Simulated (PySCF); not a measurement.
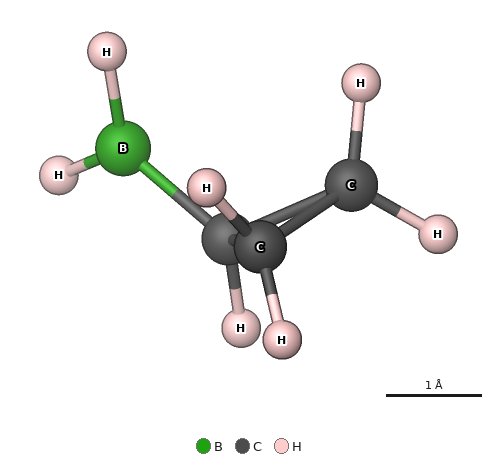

Figure 1. The structure as given in the input (ball-and-stick view, seen at a tilt).

# NMR shielding calculation, with input and output: C3H7B

System: C3H7B, SMILES BC1CC1.
Method: GIAO PBE0/pcSseg-1 NMR shielding, non-relativistic, gas phase (PySCF 2.14.0).

The geometry comes from this level: GFN2-xTB. It belongs to a series of runs on one base structure; here: PBE0/pcSseg-1; grid level 3; aux def2-universal-jkfit. Figures and captions count atoms from 1; the log counts them from 0 in places.

### Input
```
{"job": {"kind": "nmr", "xc": "PBE0", "basis": "pcSseg-1", "pop": false, "scf": {"aux": "def2-universal-jkfit"}, "grid": 3}, "charge": 0, "multiplicity": 1}
B      1.621155     0.170069     0.191009
C      0.210403     0.428809    -0.357032
C     -1.000921     0.265862     0.554692
C     -0.770458    -0.727876    -0.513618
H      1.787317    -0.657676     1.001745
H      2.533153     0.793425    -0.193977
H      0.080158     1.203248    -1.106409
H     -1.800072     0.983277     0.441286
H     -0.820166    -0.027473     1.577460
H     -1.405888    -0.716091    -1.386847
H     -0.429257    -1.712904    -0.234275
```

The first line tells a small driver script what to run in PySCF; the rest is the geometry in Å.

Machine: 1 CPU thread, shared host.

Launched with:
```bash
OMP_NUM_THREADS=1 python <driver script> task.json out
```

### Log
```
final grid: 125056 points
cycle   1  E = -143.1014691595  dE =  3.542e-01  |g| = 2.721e-01  |ddm| = 2.716e+00
cycle   2  E = -143.1010597435  dE =  4.094e-04  |g| = 2.948e-01  |ddm| = 5.155e-01
cycle   3  E = -143.1238008026  dE = -2.274e-02  |g| = 3.618e-02  |ddm| = 2.733e-01
cycle   4  E = -143.1241027636  dE = -3.020e-04  |g| = 9.866e-03  |ddm| = 4.247e-02
cycle   5  E = -143.1241320299  dE = -2.927e-05  |g| = 2.497e-03  |ddm| = 1.268e-02
cycle   6  E = -143.1241335884  dE = -1.559e-06  |g| = 8.287e-04  |ddm| = 3.048e-03
cycle   7  E = -143.1241337515  dE = -1.632e-07  |g| = 1.540e-04  |ddm| = 6.958e-04
cycle   8  E = -143.1241337574  dE = -5.880e-09  |g| = 2.563e-05  |ddm| = 1.817e-04
cycle   9  E = -143.1241337576  dE = -1.916e-10  |g| = 4.458e-06  |ddm| = 4.296e-05
converged SCF energy = -143.1241337576

GIAO shielding tensors (ppm)
atom      isotropic    diamagn.    paramagn.     s11        s22        s33       span
  0 B       14.681     192.266    -177.585    -64.743    -15.031    123.818    188.561
  1 C      168.208     253.019     -84.811    106.070    185.164    213.389    107.319
  2 C      173.363     251.139     -77.775    147.023    176.339    196.728     49.706
  3 C      173.422     251.141     -77.718    147.241    176.351    196.676     49.435
  4 H       24.907      30.313      -5.406     16.487     28.352     29.883     13.396
  5 H       23.922      29.624      -5.702     17.376     27.065     27.325      9.949
  6 H       30.421      31.901      -1.480     24.477     27.522     39.265     14.788
  7 H       30.489      30.392       0.097     25.019     26.774     39.673     14.654
  8 H       30.690      31.060      -0.370     24.850     27.229     39.992     15.142
  9 H       30.485      30.384       0.101     25.016     26.767     39.672     14.656
 10 H       30.688      31.052      -0.364     24.852     27.222     39.991     15.140
```

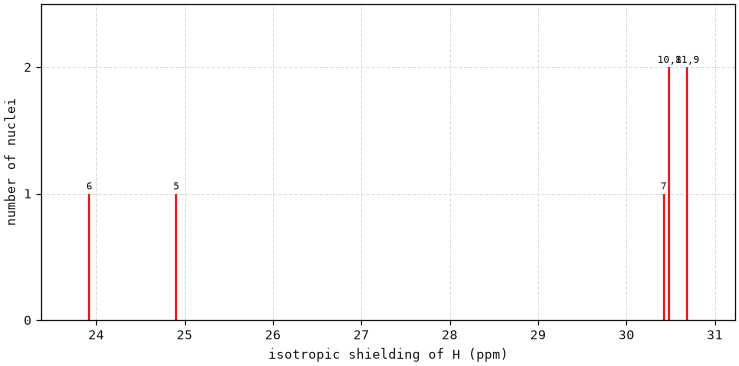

Figure 2. Isotropic shieldings of the hydrogen nuclei in this fixed geometry, labelled by atom number; shielding grows to the right, so chemical shift grows to the left. The least shielded is H6 (23.9 ppm), the most shielded H9 (30.7 ppm).

### Key numbers

```tsv
quantity	value
outcome	converged
total energy	−143.124134 hartree
HOMO	−8.39 eV
LUMO	−1.13 eV
dipole moment	1.13 D
isotropic shielding, B	14.7 ppm
isotropic shielding, C	168.2 to 173.4 ppm
isotropic shielding, H	23.9 to 30.7 ppm
wall time	6.4 s
peak memory	0.53 GiB
```

### Notes

Settings chosen away from the usual ones: PBE0/pcSseg-1; grid level 3; aux def2-universal-jkfit.

Hardware: one thread of Arm Neoverse V1. The machine was shared with other jobs.
